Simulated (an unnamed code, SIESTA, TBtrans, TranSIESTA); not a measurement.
# 2 layers of Pd in Pt(100), on the host's in-plane sites: electron transport, part 2 of 4

A study of how the conductance of 2 layers of Pd in Pt(100), on the host's in-plane sites changes with the level of theory. The current runs along the third cell vector; the first and last atoms are layers of the leads.

SIESTA 5.4.2, TranSIESTA 5.4.2, TBtrans 5.4.2 and the unnamed code; PBE, numerical atomic orbitals (DZP), PseudoDojo norm-conserving files converted to PSML; other levels are named step by step (the session's first sound run).

So far. Step 2 (Bulk run of the lead): SIESTA lists orbital radii in bohr. The longest on the lead's atoms, 6.39 bohr, is 3.38 Å, so two such orbitals overlap up to 6.77 Å; the nearest atoms of layers two apart are 10.12 Å apart. The projectors of the pseudopotentials let the Hamiltonian reach a little farther than the overlap. Step 3 (The junction at zero bias, case PBE, DZP): The open region is not held to a fixed charge; it ends 3.2e-4 electron over neutrality, which is small.

In doubt: a PseudoDojo file used here is known to give poor structures and forces (steps 4, 6), which bears on pressures, cells, forces and phonons.

**4. Transmission at zero bias, case PBE, DZP**

This step: PBE, numerical atomic orbitals (DZP), PseudoDojo norm-conserving files converted to PSML; open system by non-equilibrium Green functions (TBtrans 5.4.2).

T(E) comes from the Green function of the saved Hamiltonian with both leads attached, energy by energy.

Input file TBT.fdf:

```
TS.Voltage 0 eV
%block TBT.k
  18 0 0 0.0
  0 18 0 0.0
  0 0 1 0.0
%endblock TBT.k
%block TBT.Contour.line
  from -1.02 eV to 1.02 eV
  delta 0.04 eV
  method mid-rule
%endblock TBT.Contour.line
TBT.T.Bulk true
TBT.DOS.Gf true
TBT.T.Eig 0
TBT.Elecs.Eta 0.0001 eV
%include DEV.fdf
```

Run with:

```console
$ OMP_NUM_THREADS=1 mpirun -n 4 tbtrans TBT.fdf > dzp.tbt0.out
```

Numbers of over 12 decimals in the logs are rounded to 6 here.

What it wrote:

```text
[set-up: chosen lines alone; mixer, timer, moment and ruler lines and repeats of a warning are left out throughout]
                           *  WELCOME TO TBtrans  *
reinit: Reading from file TBT.fdf
reinit: System Label: DEV
tbt: Number of transport k-points = 164
tbt: Electronic temperature (reference)             =  300.0000 K
tbt: No applied bias
tbt:           >> Electrodes <<
tbt: >> Left
tbt:   Chemical shift                               =    0.000000 eV
tbt:   Electronic temperature                       =  300.000000 K
tbt:   Electrode self-energy imaginary Eta          =  0.1000E-03 eV
tbt: >> Right
tbt:   Chemical shift                               =    0.000000 eV
tbt:   Electronic temperature                       =  300.000000 K
tbt:   Electrode self-energy imaginary Eta          =  0.1000E-03 eV
ts:              >> TBtrans contour <<
 Left principal cell is perfect!
 Right principal cell is perfect!
Region (6): [A]-device
  [ 5 -- 10 ]
  [ 1 -- 4 ]
  [ 5 -- 8 ]
  [ 11 -- 14 ]
  [ 7 -- 10 ]
Region (3): [TRI] device region
tbt: Estimated file size of DEV.TBT.nc: 8.593 MB
[...]
Currents (ensure entire Fermi function window):
Left -> Right, V [V] / I [A]:  0.00000     V /  0.00000     A
Left -> Right, V [V] / P [W]:  0.00000     V /  0.00000     W
```

This step gave:

- transmission at the Fermi level: 1.671
- open channels of the lead: 2.132
- conductance: 1.679 G₀
- conductance per area: 1.65e15 S/m²
- thermopower: 13.66 μV/K

One spin. The transmission by energy, zero at the Fermi level:

```csv
energy (eV),transmission
-1.000,1.75
-0.920,1.81
-0.800,1.73
-0.720,1.79
-0.600,1.86
-0.520,2.01
-0.440,2.14
-0.400,2.12
-0.320,2.02
-0.240,2.22
-0.200,2.19
-0.120,1.98
0.000,1.67
0.120,1.33
0.200,1.10
0.320,0.901
0.400,0.785
0.480,0.713
0.600,0.715
0.720,0.714
0.800,0.725
0.880,0.734
1.000,0.759
```

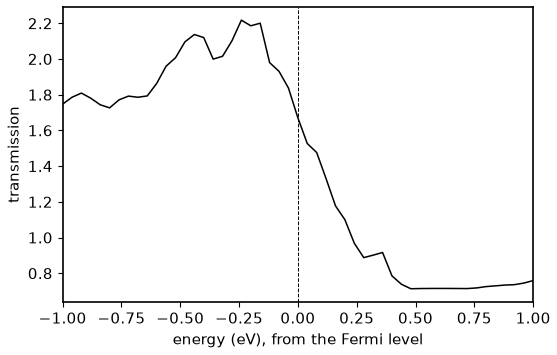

Transmission, plotted against energy.

At the mean Fermi level; k in fractions of b1, b2. Transmission by k, the first 40 of 164 rows:

```csv
k1,k2,weight,t
-0.4444,0,0.006173,3.55
-0.3889,0,0.006173,3.433
-0.3333,0,0.006173,2.711
-0.2778,0,0.006173,2.65
-0.2222,0,0.006173,2.357
-0.1667,0,0.006173,1.975
-0.1111,0,0.006173,1.994
-0.05556,0,0.006173,1.556
0,0,0.003086,3.565
0.5,0,0.003086,1.849
-0.4444,0.05556,0.006173,3.97e-6
-0.3889,0.05556,0.006173,1.714
-0.3333,0.05556,0.006173,0.9814
-0.2778,0.05556,0.006173,2.399
-0.2222,0.05556,0.006173,1.493
-0.1667,0.05556,0.006173,1.901
-0.1111,0.05556,0.006173,1.929
-0.05556,0.05556,0.006173,1.892
0,0.05556,0.006173,1.556
0.05556,0.05556,0.006173,1.892
0.1111,0.05556,0.006173,1.929
0.1667,0.05556,0.006173,1.901
0.2222,0.05556,0.006173,1.493
0.2778,0.05556,0.006173,2.399
0.3333,0.05556,0.006173,0.9814
0.3889,0.05556,0.006173,1.714
0.4444,0.05556,0.006173,3.97e-6
0.5,0.05556,0.006173,0.1394
-0.4444,0.1111,0.006173,1.389
-0.3889,0.1111,0.006173,1.585
-0.3333,0.1111,0.006173,0.9655
-0.2778,0.1111,0.006173,1.475
-0.2222,0.1111,0.006173,1.739
-0.1667,0.1111,0.006173,1.871
-0.1111,0.1111,0.006173,1.898
-0.05556,0.1111,0.006173,1.929
0,0.1111,0.006173,1.994
0.05556,0.1111,0.006173,1.929
0.1111,0.1111,0.006173,1.898
0.1667,0.1111,0.006173,1.871
```

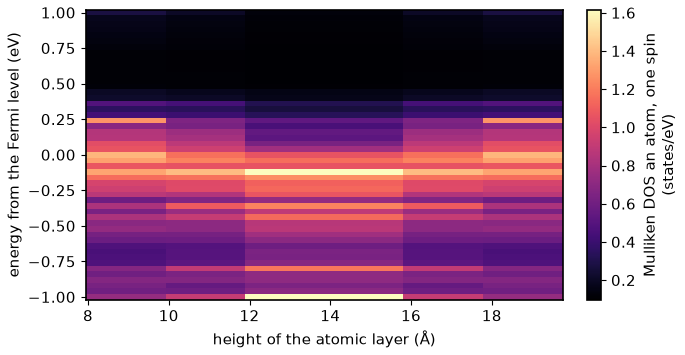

Mulliken DOS an atom, one spin over height of the atomic layer and energy from the Fermi level.

One spin. Table of open channels of the lead by energy, zero at the Fermi level:

```csv
energy (eV),open channels of the lead
-1.000,2.07
-0.920,2.13
-0.800,1.91
-0.720,1.91
-0.600,2.01
-0.520,2.15
-0.400,2.28
-0.320,2.13
-0.200,2.47
-0.120,2.33
0.000,2.13
0.120,1.66
0.200,1.35
0.320,1.08
0.400,0.904
0.480,0.781
0.600,0.781
0.720,0.781
0.800,0.830
0.880,0.855
1.000,0.977
```

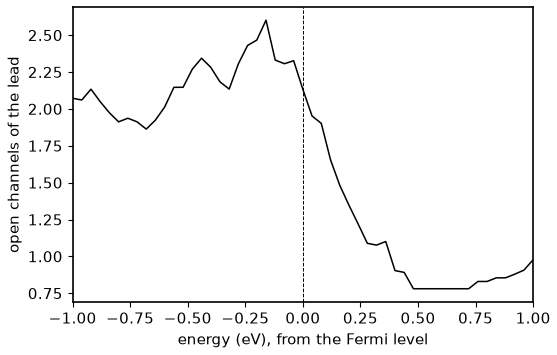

Open channels of the lead, plotted against energy.

One spin; device region. Density of states, device against energy, zero at the Fermi level; read off at these points:

```csv
energy (eV),"density of states, device (states/eV)"
-1.000,6.52
-0.880,4.10
-0.800,5.51
-0.760,3.35
-0.640,3.12
-0.520,4.61
-0.440,5.74
-0.400,4.56
-0.360,6.24
-0.280,5.54
-0.160,7.15
-0.120,8.71
-0.040,7.38
0.000,7.20
0.040,5.55
0.160,4.31
0.280,2.33
0.400,1.18
0.520,0.655
0.640,0.635
0.760,0.694
0.880,0.813
1.000,1.23
```

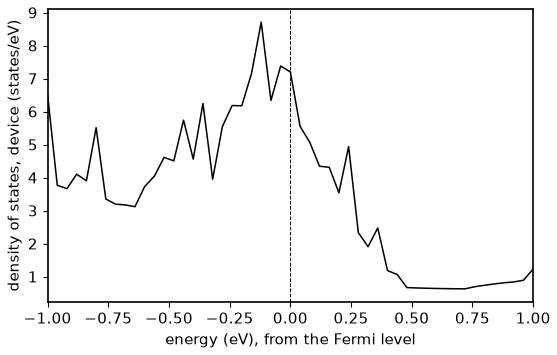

Density of states, device, plotted against energy.

The conductance is 1.68 G0. By hand: With G0 = 2e²/h = 77.48 µS, G = 1.68 × 77.48 µS = 130 µS, a resistance of 7.69 kΩ a cell. Mott's formula S = −(π²k²T/3e) d ln T/dE has the factor 7.33 µV/K × eV at 300 K; T(−0.05 eV) = 1.861 and T(+0.05 eV) = 1.514 give a slope of -2.06 per eV and S ≈ 15.1 µV/K, against 13.7 from the full integral. Per area that is a resistance of 6.1e-4 Ω µm², or 0.127 fΩ m² once the contact resistance of the lead's 2.125 channels (thermal mean) is taken off.

**5. The same cell by plane waves**

This step: PBE, plane waves with PAW; transmission by layers (unnamed code).

Plane waves have no basis tied to the atoms, so this run checks the orbital bases from outside. It uses PAW potentials and a periodic cell whose end atoms stand for the leads. Level: PBE, plane waves with PAW; transmission by layers.

Input file input.yaml:

```yaml
crystal:
  lattice:
    - [2.8072139213, 0.0, 0.0]
    - [0.0, 2.8072139213, 0.0]
    - [0.0, 0.0, 27.7006783877]
  atoms:
    - { symbol: Pt, position: [0.0, 0.0, 0.0358294474] }
    - { symbol: Pt, position: [0.5, 0.5, 0.1074883423] }
    - { symbol: Pt, position: [0.0, 0.0, 0.1791472371] }
    - { symbol: Pt, position: [0.5, 0.5, 0.250806132] }
    - { symbol: Pt, position: [0.0, 0.0, 0.3224650268] }
    - { symbol: Pt, position: [0.5, 0.5, 0.3941239217] }
    - { symbol: Pd, position: [0.0, 0.0, 0.4649766846] }
    - { symbol: Pd, position: [0.5, 0.5, 0.5350233154] }
    - { symbol: Pt, position: [0.0, 0.0, 0.6058760783] }
    - { symbol: Pt, position: [0.5, 0.5, 0.6775349732] }
    - { symbol: Pt, position: [0.0, 0.0, 0.749193868] }
    - { symbol: Pt, position: [0.5, 0.5, 0.8208527629] }
    - { symbol: Pt, position: [0.0, 0.0, 0.8925116577] }
    - { symbol: Pt, position: [0.5, 0.5, 0.9641705526] }
kpoints:
  mp_grid: { grid: [10, 10, 1] }
hamiltonian:
  xc: pbe
scf:
  occupations: { method: fermi_dirac, width: 0.05 }
output:
  transmission: { leads: [[0, 2]], e_range: [-1.0, 1.0], de: 0.04, kmesh: [18, 18] }
  write_potential: true
  write_density: true
  volumetric_format: npy
```

Run with:

```console
$ dft run input.yaml --threads 4 --pin off --max-ram 14336MiB --backend cpu --events-out ev --progress --plain --runs-dir out
```

What it wrote:

```text
Engine: dft, aarch64-unknown-linux-gnu
Pseudopotentials: kind: paw
Pseudopotential: Pt, paw, valence charge 18, recommended cutoff 420 eV (normal), Pt.paw
Pseudopotential: Pd, paw, valence charge 18, recommended cutoff 420 eV (normal), Pd.paw
Functional definition: PBE
  parameter kappa = 0.804
  parameter beta = 0.066725
  exchange = pbe_x(kappa = kappa, mu = beta*pi^2/3)
  correlation = pbe_c(beta = beta)
Crystal: 14 atoms, lattice volume = 218.294 Å³
Basis set: ecut = 420 eV, 4321 PW (Γ)
Bands: 152, of which v1, the nominal top of the filled ones, is band 126 counted from 1 (125 counted from 0)
Symmetry: 16 space group operations
Space group: P4/nmm (ITA 129), of the structure as read, at distance tolerance 6.0e-5 Å
k-points: 21 of 100
Non-local potential: Pt, projectors of the file, l = 0: 3, l = 1: 2, l = 2: 2, l = 3: 1
Non-local potential: Pd, projectors of the file, l = 0: 2, l = 1: 2, l = 2: 2, l = 3: 1
PAW form: soft (Blöchl's): semilocal exchange-correlation on the pseudo side does not see the compensation charge
PAW one-centre angular grid: Pt, 590 points (default); XC on 64 Gauss nodes
PAW one-centre angular grid: Pd, 590 points (default); XC on 64 Gauss nodes
Initial density: superposition of atomic densities (neutral atoms: chi_scale 0, normalization atom), corrected by the library's trained network
Initial wavefunctions: pseudopotential atomic-orbital guess
Functional: x = pbe(κ = 0.804, μ = 0.219515), c = pbe(β = 0.066725)
SCF iter   1: F=—  HF=-164222.004369 eV  |F-HF|=—  |Δ(HF+E_count)|=         —  Δρ=9.69e-3  dr2=5.38e0  ethr=1.77e-3  ⟨swp⟩=5.3  Hψ=10670  notcnv=0  defer=192
preconditioner: auto → Kerker (q_TF=auto, 2.794 Å⁻¹)  [metal: Δε(μ)=0.010 eV  Ē_g=8.530 eV  σ=0.050 eV  W_gap=0.05  n_scr=84 (ndim 8)  ℏωp=29.7 eV  f_vac=0.000  D(μ)=25.86/eV (n_scr^D=340)]
SCF iter   2: F=—  HF=-164221.996101 eV  |F-HF|=—  |Δ(HF+E_count)|=   8.27e-3  Δρ=4.17e-3  dr2=1.47e0  ethr=1.77e-3  ⟨swp⟩=1.0  Hψ=3675  notcnv=0  defer=190
SCF iter   3: F=—  HF=-164221.992274 eV  |F-HF|=—  |Δ(HF+E_count)|=   3.83e-3  Δρ=7.60e-4  dr2=9.16e-2  ethr=5.83e-4  ⟨swp⟩=1.0  Hψ=2891  notcnv=0  defer=216
SCF iter   4: F=—  HF=-164221.991418 eV  |F-HF|=—  |Δ(HF+E_count)|=   8.57e-4  Δρ=2.25e-4  dr2=4.85e-3  ethr=3.63e-5  ⟨swp⟩=1.0  Hψ=2891  notcnv=0  defer=220
SCF iter   5: F=—  HF=-164221.991363 eV  |F-HF|=—  |Δ(HF+E_count)|=   5.42e-5  Δρ=7.12e-5  dr2=6.92e-5  ethr=1.92e-6  ⟨swp⟩=1.0  Hψ=2891  notcnv=0  defer=220
SCF iter   6: F=—  HF=-164221.991276 eV  |F-HF|=—  |Δ(HF+E_count)|=   8.76e-5  Δρ=2.28e-5  dr2=7.57e-6  ethr=2.75e-8  ⟨swp⟩=1.7  Hψ=2987  notcnv=0  defer=220
SCF iter   7: F=-164221.991276 eV  HF=-164221.991276 eV  |F-HF|=2.05e-8  |Δ(HF+E_count)|=   1.25e-7  Δρ=5.20e-6  dr2=6.59e-8  ethr=3.97e-11  ⟨swp⟩=7.3  Hψ=10356  notcnv=0
SCF 1 converged in 7 iterations: F = -164221.991276 eV  dr2 = 6.59e-8
  greatest PAW one-centre occupation: 1.000 electrons in one spin orbital (limit 2), on the Pt atom at site 10 (counted from 0), in its partial waves of l = 0
transmission: 303 of 3025 steps passed
transmission: 605 of 3025 steps passed
[...]
transmission: 3025 of 3025 steps passed
SCF converged after 7 iterations
Free energy (F): -164221.991276 eV
Harris-Foulkes:  -164221.991276 eV  (|F-HF|=2.05e-8)
Internal energy: -164221.774825 eV  (E = F + TS)
E sigma→0 (E₀):  -164221.883050 eV
Entropy (-TS):   -0.216451 eV (-15.461 meV/atom)
Fermi energy:    21.808815 eV
--- Per-component energies (eV) ---
  E_band       = -2043.591835
  E_kinetic    = 8670.108663
  E_local      = -21737.886909  (includes V_loc(G=0)·N_el)
  E_nonlocal   = 2832.226465
  E_hartree    = 8181.957149
  E_xc         = -3476.122292
  E_vxc        = -4053.877529  (∫ρ·V_xc dr)
  E_paw        = -120947.101650  (= ΣΔE_a)
  E_vpaw       = -4118.077671  (= ΣTr[D̂ρ^β])
  E_aug_tail   = 0.002838  (compensation charges beyond the density's cutoff)
  E_ewald      = -37744.959089
  E_smearing   = -0.216451  (= −TS)
  E_closure    = 0.000000  (closes the sum)
  Σ components = -164221.991276   (vs F -164221.991276, Δ=0.00e0)
--- Band table (eV; the first three rows and the last of 21) ---
  k-point 0: bands = [... 122 lower, 21.1617, 21.1885, 21.2035, 21.2035, 21.4605, 21.5227, 21.7097, 21.7389, ... 22 higher]
  k-point 1: bands = [... 122 lower, 20.9320, 20.9460, 21.2130, 21.2839, 21.2897, 21.3786, 21.3902, 21.5569, ... 22 higher]
  k-point 2: bands = [... 122 lower, 20.6565, 20.9621, 21.1400, 21.1517, 21.6401, 21.6475, 21.8450, 21.8504, ... 22 higher]
  k-point 20: bands = [... 122 lower, 22.2742, 22.2742, 22.3905, 22.3905, 23.8041, 23.8041, 25.0073, 25.0073, ... 22 higher]
--- Transmission ---
  basis      : 69 plane waves across, 55 finite elements along
  points     : 55, standing for a mesh of 18 x 18
  energies   : 51 from -1.000000 to 1.000000 eV about the Fermi level, 0.040000 eV apart; the leads are filled to 0.000000 eV, and channels, transmission and decay are at 0.000000 eV
  crystal 0  : Pt2, at the sites [0, 2], period 3.9700 Å, over 23.82 Å; its Hamiltonian steps by up to 8.3 meV
    offset         : up to 0.0000 Å between an atom of the period and one for which it stands
    channels       : 2.154321e0 a spin
    conductance    : none, the energies end too early or step too widely for 300 K: set another output.transmission.e_range or a lower de, or, where they end at an eighth of basis.ecutwfc, a higher one
    slowest decay  : 0.0358 /Å at (0.4444, 0.0556)
  junction   : crystal 0 to crystal 0, 0.70 to 24.43 Å
    transmission   : 1.694979e0 a spin
    conductance    : none, the energies end too early or step too widely for 300 K: set another output.transmission.e_range or a lower de, or, where they end at an eighth of basis.ecutwfc, a higher one
```

Wall time 1.8 min (4 threads); peak memory 1.1 GiB; 5.3 min of CPU time.

This step gave:

| Item | Value |
| --- | --- |
| free energy | -164221.9913 eV |
| transmission at the Fermi level | 1.695 |

One spin. Transmission against energy, zero at the Fermi level:

```csv
energy (eV),transmission
-1.000,1.77
-0.880,1.73
-0.760,1.78
-0.640,1.80
-0.520,2.02
-0.480,2.12
-0.400,2.07
-0.280,2.14
-0.240,2.19
-0.160,2.13
-0.040,1.85
0.000,1.69
0.040,1.61
0.160,1.19
0.280,0.933
0.400,0.837
0.520,0.727
0.640,0.726
0.760,0.739
0.880,0.767
1.000,0.753
```

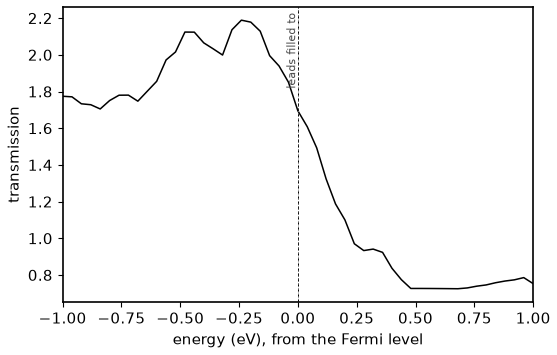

Transmission, plotted against energy.

One spin. Table of open channels of the lead by energy, zero at the Fermi level:

```csv
energy (eV),open channels of the lead
-1.000,2.04
-0.920,2.05
-0.800,1.86
-0.720,1.86
-0.600,1.99
-0.520,2.16
-0.400,2.23
-0.320,2.12
-0.200,2.48
-0.120,2.36
0.000,2.15
0.120,1.66
0.200,1.35
0.320,1.09
0.400,1.10
0.480,0.781
0.600,0.781
0.720,0.830
0.800,0.855
0.880,0.904
1.000,0.917
```

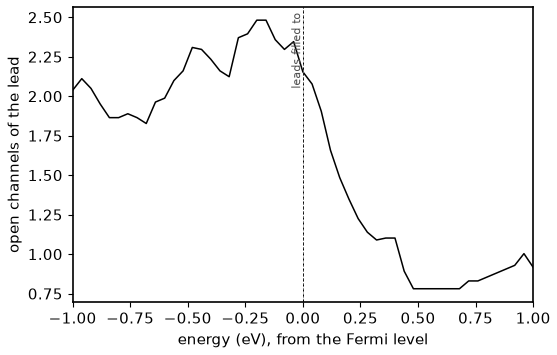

Open channels of the lead, plotted against energy.

The transmission at the Fermi level is 1.69.

The transmission at the Fermi level comes to 1.69.

**6. Self-consistent junction, 0 V, case two zetas on s and p semicore shells**

This step: PBE, numerical atomic orbitals (DZP), PseudoDojo norm-conserving files converted to PSML; open system by non-equilibrium Green functions (TranSIESTA 5.4.2).

Changed here: two zetas on s and p semicore shells. A second zeta on the semicore shells lowers the energy and can shift d bands. The electrode was run again at this level first.

Input file DEV.fdf:

```
SystemLabel DEV
NumberOfAtoms 14
NumberOfSpecies 2
%block ChemicalSpeciesLabel
  1 78 Pt
  2 46 Pd
%endblock ChemicalSpeciesLabel
LatticeConstant 1.0 Ang
%block LatticeVectors
  2.807214 0.000000 0.000000
  0.000000 2.807214 0.000000
  0.000000 0.000000 27.700678
%endblock LatticeVectors
AtomicCoordinatesFormat Ang
%block AtomicCoordinatesAndAtomicSpecies
  0.000000 0.000000 0.992500 1
  1.403607 1.403607 2.977500 1
  0.000000 0.000000 4.962500 1
  1.403607 1.403607 6.947500 1
  0.000000 0.000000 8.932500 1
  1.403607 1.403607 10.917500 1
  0.000000 0.000000 12.880170 2
  1.403607 1.403607 14.820509 2
  0.000000 0.000000 16.783178 1
  1.403607 1.403607 18.768178 1
  0.000000 0.000000 20.753178 1
  1.403607 1.403607 22.738178 1
  0.000000 0.000000 24.723178 1
  1.403607 1.403607 26.708178 1
%endblock AtomicCoordinatesAndAtomicSpecies
XC.Functional GGA
XC.Authors PBE
PAO.BasisSize DZP
PAO.EnergyShift 0.01 Ry
PAO.SplitNorm 0.15
Mesh.Cutoff 300 Ry
ElectronicTemperature 300 K
Spin non-polarized
MaxSCFIterations 200
SCF.MustConverge true
SCF.DM.Tolerance 0.002
SCF.H.Tolerance 0.03 eV
TS.SCF.DM.Tolerance 0.0001
TS.SCF.H.Tolerance 2.205e-04 Ry
SCF.Mixer.Method Pulay
SCF.Mixer.Weight 0.05
SCF.Mixer.History 10
WriteMullikenPop 1
%block PAO.Basis
Pt 4
  n=5 0 2
    0.0 0.0
  n=6 0 2 P 1
    0.0 0.0
  n=5 1 2
    0.0 0.0
  n=5 2 2
    0.0 0.0
Pd 4
  n=4 0 2
    0.0 0.0
  n=5 0 2 P 1
    0.0 0.0
  n=4 1 2
    0.0 0.0
  n=4 2 2
    0.0 0.0
%endblock PAO.Basis
%block kgrid.MonkhorstPack
  10 0 0 0.0
  0 10 0 0.0
  0 0 2 0.0
%endblock kgrid.MonkhorstPack
%block TS.Elecs
  Left
  Right
%endblock TS.Elecs
%block TS.Elec.Left
  HS ELEC.TSHS
  DM-init bulk
  chemical-potential Left
  semi-inf-direction -A3
  electrode-position 1
  bulk true
  Eta 0.0001 eV
  Out-of-core true
  tbt.Out-of-core false
%endblock TS.Elec.Left
%block TS.Elec.Right
  HS ELEC.TSHS
  DM-init bulk
  chemical-potential Right
  semi-inf-direction +A3
  electrode-position end -1
  bulk true
  Eta 0.0001 eV
  Out-of-core true
  tbt.Out-of-core false
%endblock TS.Elec.Right
%block TS.ChemPots
  Left
  Right
%endblock TS.ChemPots
%block TS.ChemPot.Left
  mu V/2
  contour.eq
    begin
      C-Left
      T-Left
    end
%endblock TS.ChemPot.Left
%block TS.Contour.C-Left
  part circle
  from -120.0 eV + V/2 to -10 kT + V/2
  points 40
  method g-legendre
%endblock TS.Contour.C-Left
%block TS.Contour.T-Left
  part tail
  from prev to inf
  points 10
  method g-fermi
%endblock TS.Contour.T-Left
%block TS.ChemPot.Right
  mu -V/2
  contour.eq
    begin
      C-Right
      T-Right
    end
%endblock TS.ChemPot.Right
%block TS.Contour.C-Right
  part circle
  from -120.0 eV - V/2 to -10 kT - V/2
  points 40
  method g-legendre
%endblock TS.Contour.C-Right
%block TS.Contour.T-Right
  part tail
  from prev to inf
  points 10
  method g-fermi
%endblock TS.Contour.T-Right
TS.Elecs.Neglect.Principal true
TS.Contours.Eq.Pole 2.5 eV
%block TS.Contours.nEq
  neq
%endblock TS.Contours.nEq
%block TS.Contour.nEq.neq
  part line
  from -|V|/2 - 5 kT to |V|/2 + 5 kT
  delta 0.02 eV
  method mid-rule
%endblock TS.Contour.nEq.neq
Diag.ParallelOverK true
SaveElectrostaticPotential true
DM.UseSaveDM true
SolutionMethod transiesta
TS.Voltage 0 eV
TS.SCF.dQ.Converge false
TS.Contours.nEq.Eta 0.005 eV
```

Run with:

```console
$ OMP_NUM_THREADS=1 mpirun -n 4 siesta DEV.fdf > semicore.scf0.out
```

What it wrote:

```text
[...]
initatomlists: Number of atoms, orbitals, and projectors:     14   322   420
siesta: k-grid: Number of k-points = 116
ts: Voltage                                         =    0.0000 Volts
Attempting to read DM, EDM from TSDE file... Failed...
Attempting to read DM from file... Failed...
InitMesh: MESH = 30 x 30 x 300 = 270000
[...]
iscf     Eharris(eV)        E_KS(eV)     FreeEng(eV)     dDmax    Ef(eV) dHmax(eV)
[...]
ts-scf:   28   -59853.793384   -59853.804696   -59853.804696  0.000201 -2.670305  0.011045
[...]
ts-scf:   30   -59853.833360   -59853.822545   -59853.822545  0.000372 -2.670305  0.005448
ts-q:   107.443    71.445     0.556    71.445     0.556  0.597E-04
ts-scf:   31   -59853.828340   -59853.825436   -59853.825436  0.000026 -2.670305  0.001544
[...]
SCF Convergence by DM+H criterion
max |DM_out - DM_in|         :     0.0000256790
max |H_out - H_in|      (eV) :     0.0015438704
     Q(TS) - Q(dev)          :     0.0000597069
SCF cycle converged after 31 iterations
Total charge                  [Q]  :    252.00006
Excess charge                [dQ]  :  5.97069E-05
siesta:         Total =  -50004.145958
siesta:         Fermi =      -2.670305
Job completed
```

The open region is not held to a fixed charge; it ends 6.0e-5 electron over neutrality, which is small.

[end of part 2 of 4]

[Logs are printed without paths, hosts, clocks, repeated set-up lines and the standing remarks that a program may print on its own settings, such as how far it seeks lower states.]

[Hosts, paths, dates, database ids (printed as entryN), source tags and the programs' standing remarks are cut or masked in the printed files.]

[The hand estimate by Mott's formula is printed only where it lies within 25 % of the full integral.]
